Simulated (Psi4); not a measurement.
**C2H2O: geometry relaxation (part 3 of 4)**

C2H2O; r2SCAN/aug-cc-pVDZ, RKS (Psi4 1.11). The geometry comes from this level: PBE0-D4/def2-TZVP.

Geometry of the input (Å):
```
C  -0.3618  0.2790  -0.2707
C  0.5353  -0.4298  0.3625
O  1.3290  -1.0570  0.9227
H  -1.2041  -0.2173  -0.7291
H  -0.2485  1.3514  -0.3268
```

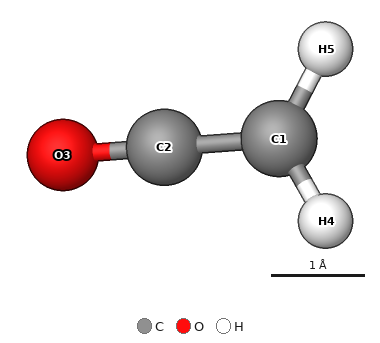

Figure 1. The geometry at step 1 of the log (ball-and-stick view, seen at a tilt; atoms are numbered from 1 in the order of the input).

### The program's output, continued
```
  -Total Gradient:
     Atom            X                  Y                   Z
    ------   -----------------  -----------------  -----------------
       1        0.000265831528    -0.000211809247     0.000186842157
       2        0.000598517910    -0.000471331791     0.000422512982
       3       -0.000055524899     0.000043421317    -0.000039122133
       4        0.000120769527    -0.000063242235     0.000081833587
       5        0.000094930460    -0.000106588432     0.000071064581

	total time  =          1 seconds =       0.02 minutes

    			-----------------------------------------

    			 OPTKING 3.0: for geometry optimizations

    			        with contributions from

    			-----------------------------------------

	                            ===> Fragment 1 <==

	 Z (Atomic Numbers)          Masses                          Geom
	       6.000000            12.000000         -1.68309884  1.32992782 -1.18797139
	       6.000000            12.000000          0.02627289 -0.02075867  0.01854757
	       8.000000            15.994915          1.54224743 -1.21863278  1.08854666
	       1.000000             1.007825         -3.28404181  0.38321590 -2.05884956
	       1.000000             1.007825         -1.46500140  3.36931789 -1.29304683

	 - Coordinate -           - BOHR/RAD -       - ANG/DEG -
	 R(1,2)           =         2.490380           1.317852
	 R(1,4)           =         2.053707           1.086775
	 R(1,5)           =         2.053709           1.086776
	 R(2,3)           =         2.208615           1.168749
	 L(1,2,3)         =         3.141590         179.999866
	 l(1,2,3)         =         3.141587         179.999649
	 B(2,1,4)         =         2.083451         119.372929
	 B(2,1,5)         =         2.083431         119.371815
	 B(4,1,5)         =         2.116303         121.255257

	        --- Internal Coordinate Step in ANG or DEG, aJ/ANG or AJ/DEG ---
	-------------------------------------------------------------------------------
	           Coordinate      Previous         Force          Change          New
	           ----------      --------        ------          ------        ------
	               R(1,2)       1.31785       -0.00159       -0.00015       1.31770
	               R(1,4)       1.08677       -0.00038       -0.00006       1.08672
	               R(1,5)       1.08678       -0.00039       -0.00006       1.08672
	               R(2,3)       1.16875        0.00312        0.00021       1.16896
	             L(1,2,3)     179.99987       -0.00000       -0.00002     179.99985
	             l(1,2,3)     179.99965        0.00000        0.00014     179.99979
	             B(2,1,4)     119.37293       -0.00001       -0.03507     119.33786
	             B(2,1,5)     119.37181       -0.00001       -0.03444     119.33737
	             B(4,1,5)     121.25526        0.00001        0.06951     121.32477
	-------------------------------------------------------------------------------

	                                 ==> Convergence Check <==

	Measures of convergence in internal coordinates in au.

	Criteria marked as inactive (o), active & met (*), and active & unmet ( ).

	----------------------------------------------------------------------------------------------
	   Step    Total Energy     Delta E     Max Force     RMS Force      Max Disp      RMS Disp
	----------------------------------------------------------------------------------------------
	  Convergence Criteria     1.00e-06 *    3.00e-04 *             o    1.20e-03 *             o
	----------------------------------------------------------------------------------------------
	     3    -152.53910749   -1.05e-05      3.79e-04      1.62e-04 o    1.21e-03      5.23e-04 o  ~
	----------------------------------------------------------------------------------------------

Next Geometry in Ang
	Fragment 1 (Ang)

	    C  -0.8908095322   0.7038901371  -0.6287545929
	    C   0.0136473125  -0.0107840304   0.0096338505
	    O   0.8160081732  -0.6447845499   0.5759542329
	    H  -1.7377161897   0.2023537755  -1.0893693017
	    H  -0.7748475439   1.7829898151  -0.6840097202

    Structure for next step:
    Molecular point group: c1
    Full point group: C1

    Geometry (in Angstrom), charge = 0, multiplicity = 1:

    C           -0.890662183472     0.703774013338    -0.628650669045
    C            0.013794661191    -0.010900154158     0.009737774337
    O            0.816155521939    -0.644900673663     0.576058156699
    H           -1.737568840946     0.202237651692    -1.089265377875
    H           -0.774700195203     1.782873691267    -0.683905796354

gradient() will perform analytic gradient computation.

  ==> Geometry <==

    Molecular point group: c1
    Full point group: C1

    Geometry (in Angstrom), charge = 0, multiplicity = 1:

       Center              X                  Y                   Z               Mass
    ------------   -----------------  -----------------  -----------------  -----------------
         C           -0.890662183472     0.703774013338    -0.628650669045    12.000000000000
         C            0.013794661191    -0.010900154158     0.009737774337    12.000000000000
         O            0.816155521939    -0.644900673663     0.576058156699    15.994914619570
         H           -1.737568840946     0.202237651692    -1.089265377875     1.007825032230
         H           -0.774700195203     1.782873691267    -0.683905796354     1.007825032230

  Running in c1 symmetry.

  Rotational constants: A =      9.31893  B =      0.34004  C =      0.32807 [cm^-1]
  Rotational constants: A = 279374.41664  B =  10194.19843  C =   9835.31395 [MHz]
  Nuclear repulsion =   58.254705286335302

  Charge       = 0
  Multiplicity = 1
  Electrons    = 22
  Nalpha       = 11
  Nbeta        = 11

   => Molecular Quadrature <=

    Radial Scheme          =       TREUTLER
    Pruning Scheme         =           NONE
    Nuclear Scheme         =       TREUTLER

    Blocking Scheme        =         OCTREE
    BS radius alpha        =              1
    Pruning alpha          =              1
    Radial Points          =             75
    Spherical Points       =            302
    Total Points           =         110056
    Total Blocks           =            877
    Max Points             =            255
    Max Functions          =             87
    Weights Tolerance      =       1.00E-15

   => Auxiliary Basis Set <=

  Basis Set: (AUG-CC-PVDZ AUX)
    Blend: AUG-CC-PVDZ-JKFIT
    Number of shells: 108
    Number of basis functions: 322
    Number of Cartesian functions: 373
    Spherical Harmonics?: true
    Max angular momentum: 3

  Cached 100.0% of DFT collocation blocks in 0.657 [GiB].

  Minimum eigenvalue in the overlap matrix is 8.5047729914E-05.
  Reciprocal condition number of the overlap matrix is 1.0791978768E-05.
    Using symmetric orthogonalization.

  ==> Iterations <==

                           Total Energy        Delta E     RMS |[F,P]|

   @DF-RKS iter   0:  -152.53887646429874   -1.52539e+02   1.38291e-05
   @DF-RKS iter   1:  -152.53910716199411   -2.30698e-04   8.30011e-06 DIIS
   @DF-RKS iter   2:  -152.53910551452353    1.64747e-06   2.30321e-05 DIIS
   @DF-RKS iter   3:  -152.53910742157598   -1.90705e-06   2.04362e-06 DIIS
   @DF-RKS iter   4:  -152.53910743403515   -1.24592e-08   8.25196e-07 DIIS
   @DF-RKS iter   5:  -152.53910743629876   -2.26362e-09   1.38972e-07 DIIS
   @DF-RKS iter   6:  -152.53910743637701   -7.82450e-11   2.58919e-08 DIIS
   @DF-RKS iter   7:  -152.53910743637940   -2.38742e-12   5.60411e-09 DIIS
  Energy and wave function converged.

  ==> Post-Iterations <==

   Electrons on quadrature grid:
      Ntotal   =   21.9999965975 ; deviation = -3.403e-06

    Orbital Energies [Eh]
    ---------------------

    Doubly Occupied:

       1A    -19.043250     2A    -10.176858     3A    -10.062060
       4A     -1.087289     5A     -0.748695     6A     -0.512952
       7A     -0.458562     8A     -0.456731     9A     -0.419701
      10A     -0.381324    11A     -0.225173

    Virtual:

      12A     -0.071368    13A      0.003038    14A      0.021254
      15A      0.036139    16A      0.044984    17A      0.079148
      18A      0.094310    19A      0.098662    20A      0.100916
      21A      0.116233    22A      0.138723    23A      0.145261
      24A      0.172292    25A      0.224391    26A      0.234606
      27A      0.236271    28A      0.241794    29A      0.248131
      30A      0.282174    31A      0.338974    32A      0.359689
      33A      0.387032    34A      0.398606    35A      0.400321
      36A      0.401901    37A      0.461606    38A      0.507934
      39A      0.513549    40A      0.525279    41A      0.551585
      42A      0.560745    43A      0.592370    44A      0.615047
      45A      0.615631    46A      0.644358    47A      0.700724
      48A      0.720950    49A      0.837245    50A      0.890945
      51A      0.923873    52A      0.963590    53A      0.973651
      54A      0.980056    55A      1.011791    56A      1.036949
      57A      1.089530    58A      1.220298    59A      1.249975
      60A      1.342912    61A      1.380241    62A      1.387010
      63A      1.415887    64A      1.444633    65A      1.468989
      66A      1.589309    67A      1.590066    68A      1.724971
      69A      1.738432    70A      1.771106    71A      1.813992
      72A      1.876926    73A      2.072062    74A      2.083540
      75A      2.220858    76A      2.238424    77A      2.356151
      78A      2.430341    79A      2.582877    80A      2.829267
      81A      2.829588    82A      3.202598    83A      3.294676
      84A      3.299031    85A      3.431666    86A      3.545911
      87A      3.819912

    Final Occupation by Irrep:
              A
    DOCC [    11 ]
    NA   [    11 ]
    NB   [    11 ]

  @DF-RKS Final Energy:  -152.53910743637940

   => Energetics <=

    Nuclear Repulsion Energy =             58.2547052863353017
    One-Electron Energy =                -321.4165647863666209
    Two-Electron Energy =                 130.6298441602394007
    DFT Exchange-Correlation Energy =     -20.0070920965874954
    Empirical Dispersion Energy =           0.0000000000000000
    VV10 Nonlocal Energy =                  0.0000000000000000
    Total Energy =                       -152.5391074363793962

Computation Completed

Properties will be evaluated at   0.000000,   0.000000,   0.000000 [a0]

Properties computed using the SCF density matrix

 Multipole Moments:

 ------------------------------------------------------------------------------------
     Multipole            Electronic (a.u.)      Nuclear  (a.u.)        Total (a.u.)
 ------------------------------------------------------------------------------------

 L = 1.  Multiply by 2.5417464519 to convert [e a0] to [Debye]
 Dipole X            :          1.9422767           -2.3512539           -0.4089773
 Dipole Y            :         -1.5347262            1.8578826            0.3231564
 Dipole Z            :          1.3708823           -1.6595259           -0.2886436
 Magnitude           :                                                    0.5958251

 ------------------------------------------------------------------------------------

	total time  =          5 seconds =       0.08 minutes

         ------------------------------------------------------------
                                   SCF GRAD
         ------------------------------------------------------------

  ==> Geometry <==

    Molecular point group: c1
    Full point group: C1

    Geometry (in Angstrom), charge = 0, multiplicity = 1:

       Center              X                  Y                   Z               Mass
    ------------   -----------------  -----------------  -----------------  -----------------
         C           -0.890662183472     0.703774013338    -0.628650669045    12.000000000000
         C            0.013794661191    -0.010900154158     0.009737774337    12.000000000000
         O            0.816155521939    -0.644900673663     0.576058156699    15.994914619570
         H           -1.737568840946     0.202237651692    -1.089265377875     1.007825032230
         H           -0.774700195203     1.782873691267    -0.683905796354     1.007825032230

  Nuclear repulsion =   58.254705286335302

   => Molecular Quadrature <=

    Radial Scheme          =       TREUTLER
    Pruning Scheme         =           NONE
    Nuclear Scheme         =       TREUTLER

    Blocking Scheme        =         OCTREE
    BS radius alpha        =              1
    Pruning alpha          =              1
    Radial Points          =             75
    Spherical Points       =            302
    Total Points           =         110056
    Total Blocks           =            877
    Max Points             =            255
    Max Functions          =             87
    Weights Tolerance      =       1.00E-15

  -Total Gradient:
     Atom            X                  Y                   Z
    ------   -----------------  -----------------  -----------------
       1        0.000287781329    -0.000227940528     0.000202270558
       2        0.000183297479    -0.000144205168     0.000129367815
       3        0.000213785785    -0.000169118419     0.000151037621
       4        0.000180487274    -0.000118780310     0.000124964380
       5        0.000161102490    -0.000151030620     0.000116854072

	total time  =          1 seconds =       0.02 minutes

    			-----------------------------------------

    			 OPTKING 3.0: for geometry optimizations

    			        with contributions from

    			-----------------------------------------

	                            ===> Fragment 1 <==

	 Z (Atomic Numbers)          Masses                          Geom
	       6.000000            12.000000         -1.68310760  1.32994014 -1.18797759
	       6.000000            12.000000          0.02606813 -0.02059831  0.01840173
	       8.000000            15.994915          1.54231041 -1.21868565  1.08859215
	       1.000000             1.007825         -3.28352923  0.38217377 -2.05841324
	       1.000000             1.007825         -1.46397120  3.36914299 -1.29239465

	 - Coordinate -           - BOHR/RAD -       - ANG/DEG -
	 R(1,2)           =         2.490098           1.317703
	 R(1,4)           =         2.053599           1.086718
	 R(1,5)           =         2.053600           1.086718
	 R(2,3)           =         2.209007           1.168956
	 L(1,2,3)         =         3.141590         179.999849
	 l(1,2,3)         =         3.141589         179.999792
	 B(2,1,4)         =         2.082839         119.337857
	 B(2,1,5)         =         2.082830         119.337373
	 B(4,1,5)         =         2.117517         121.324770

	        --- Internal Coordinate Step in ANG or DEG, aJ/ANG or AJ/DEG ---
	-------------------------------------------------------------------------------
	           Coordinate      Previous         Force          Change          New
	           ----------      --------        ------          ------        ------
	               R(1,2)       1.31770        0.00016        0.00001       1.31772
	               R(1,4)       1.08672       -0.00006       -0.00001       1.08671
	               R(1,5)       1.08672       -0.00006       -0.00001       1.08671
	               R(2,3)       1.16896       -0.00010        0.00001       1.16896
	             L(1,2,3)     179.99985        0.00000        0.00000     179.99985
	             l(1,2,3)     179.99979        0.00000        0.00010     179.99989
	             B(2,1,4)     119.33786       -0.00000       -0.01315     119.32471
	             B(2,1,5)     119.33737       -0.00000       -0.01289     119.32448
	             B(4,1,5)     121.32477        0.00001        0.02604     121.35081
	-------------------------------------------------------------------------------

	                                 ==> Convergence Check <==

	Measures of convergence in internal coordinates in au.

	Criteria marked as inactive (o), active & met (*), and active & unmet ( ).

	----------------------------------------------------------------------------------------------
	   Step    Total Energy     Delta E     Max Force     RMS Force      Max Disp      RMS Disp
	----------------------------------------------------------------------------------------------
	  Convergence Criteria     1.00e-06 *    3.00e-04 *             o    1.20e-03 *             o
	----------------------------------------------------------------------------------------------
	     4    -152.53910744    5.34e-08 *    7.27e-05 *    3.09e-05 o    4.55e-04 *    1.86e-04 o  ~
	----------------------------------------------------------------------------------------------

Next Geometry in Ang
	Fragment 1 (Ang)

	    C  -0.8907264399   0.7038257151  -0.6286958412
	    C   0.0137385364  -0.0108563607   0.0096976164
	    O   0.8161030679  -0.6448598741   0.5760215331
	    H  -1.7375390629   0.2020747519  -1.0892280381
	    H  -0.7745571379   1.7829002964  -0.6838211825

    Final optimized geometry and variables:
    Molecular point group: c1
    Full point group: C1

    Geometry (in Angstrom), charge = 0, multiplicity = 1:

    C           -0.890662183472     0.703774013338    -0.628650669045
    C            0.013794661191    -0.010900154158     0.009737774337
    O            0.816155521939    -0.644900673663     0.576058156699
    H           -1.737568840946     0.202237651692    -1.089265377875
    H           -0.774700195203     1.782873691267    -0.683905796354

[set-up sections that repeat, and orbital energies of the middle runs, are left out above]
```

### Standard output
```
Some dependencies such as QCElemental have not yet finished migration to pydantic v2. If issues are encountered please downgrade pydantic or upgrade QCElemental as appropriate
Inverting a small eigenvalue. System may include redundancies
Smallest inverted value is 2.054e-09.
Inverting a small eigenvalue. System may include redundancies
Smallest inverted value is 1.524e-09.
Inverting a small eigenvalue. System may include redundancies
Smallest inverted value is 1.249e-09.
Inverting a small eigenvalue. System may include redundancies
Smallest inverted value is 1.170e-09.
	Energy has increased in a minimization.
	Energy ratio indicates iffy step.
	Intrafrag trust radius decreased to   0.25.
Optimizer: Optimization complete!
r2scan/aug-cc-pVDZ energy: -152.5391074364 Eh
5
0 1 C2H2O
C                    -0.890662183472     0.703774013338    -0.628650669045
C                     0.013794661191    -0.010900154158     0.009737774337
O                     0.816155521939    -0.644900673663     0.576058156699
H                    -1.737568840946     0.202237651692    -1.089265377875
H                    -0.774700195203     1.782873691267    -0.683905796354

CURRENT ENERGY                                   -152.5391074364
CURRENT REFERENCE ENERGY                         -152.5391074364
DD SOLVATION ENERGY                                 0.0000000000
DFT FUNCTIONAL TOTAL ENERGY                      -152.5391074364
DFT TOTAL ENERGY                                 -152.5391074364
DFT VV10 ENERGY                                     0.0000000000
DFT XC ENERGY                                     -20.0070920966
GRID ELECTRONS ALPHA                               10.9999982987
GRID ELECTRONS BETA                                10.9999982987
GRID ELECTRONS TOTAL                               21.9999965975
NUCLEAR REPULSION ENERGY                           58.2547052863
ONE-ELECTRON ENERGY                              -321.4165647864
OPTIMIZATION ITERATIONS                             4.0000000000
PCM POLARIZATION ENERGY                             0.0000000000
PE ENERGY                                           0.0000000000
SCF ITERATION ENERGY                             -152.5391074364
SCF ITERATIONS                                      7.0000000000
SCF TOTAL ENERGY                                 -152.5391074364
TWO-ELECTRON ENERGY                               130.6298441602
XC GRID RADIAL POINTS                              75.0000000000
XC GRID SPHERICAL POINTS                          302.0000000000
XC GRID TOTAL POINTS                           110056.0000000000
```

### Trajectory as extended XYZ (Å, eV, eV/Å), 4 frames, from step=0 to step=3
```
5
Properties=species:S:1:pos:R:3:forces:R:3 step=0 energy=-4150.78532
C    -0.3618    0.2790   -0.2707   -0.3452   0.2754  -0.2439
C     0.5353   -0.4298    0.3625   -0.4288   0.3379  -0.3026
O     1.3290   -1.0570    0.9227    0.9174  -0.7246   0.6475
H    -1.2041   -0.2173   -0.7291   -0.2095  -0.1069  -0.1160
H    -0.2485    1.3514   -0.3268    0.0141   0.2592  -0.0217
5
Properties=species:S:1:pos:R:3:forces:R:3 step=1 energy=-4150.80029
C    -0.3698    0.2853   -0.2763   -0.0017   0.0017  -0.0012
C     0.5353   -0.4298    0.3625   -0.1799   0.1419  -0.1270
O     1.3363   -1.0628    0.9279    0.1192  -0.0941   0.0841
H    -1.2178   -0.2141   -0.7379    0.0057  -0.0036   0.0039
H    -0.2559    1.3649   -0.3329    0.0049  -0.0047   0.0035
```

The Psi4 run behind this (5 atoms in its input) took 29 s of wall time on one thread of Intel Xeon Platinum 8488C (Sapphire Rapids). The host was shared with other jobs, which can slow a run.
